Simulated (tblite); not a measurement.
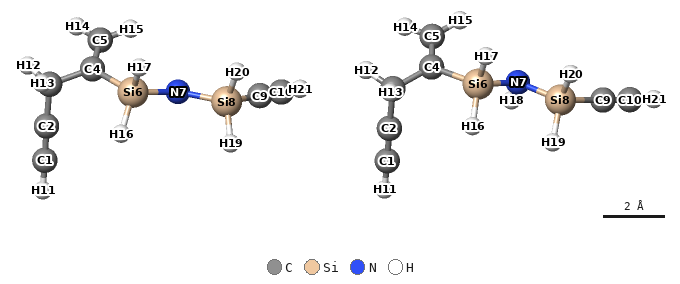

Two geometries of C7H11NSi2, drawn at one scale. One is the start of a relaxation, the other its converged end. Style: ball-and-stick. Shown at a tilt.

Computed with GFN2-xTB geometry optimisation, gas phase (tblite). 

> Which one is relaxed?

The left one is the relaxed one. The atom that moves furthest after the best rigid fit is an H atom (0.68 Å). Largest moves by element: H 0.68 Å, N 0.46 Å, C 0.45 Å, Si 0.35 Å. Near-neighbour distances that change, for instance: Si–Si 2.774 → 3.109 Å, C–C 1.479 → 1.449 Å, N–Si 1.698 → 1.727 Å, H–Si 1.487 → 1.469 Å. Bond angles that change, for instance: Si–N–Si 109.6° → 127.9°, Si–N–H 108.6° → 115.3°, H–C–H 104.5° → 108.7°. After 130 geometry steps the energy has fallen by 44.1 kJ/mol. Cost: 1.5 s on 1 thread of Arm Neoverse V1, with other jobs on the host.
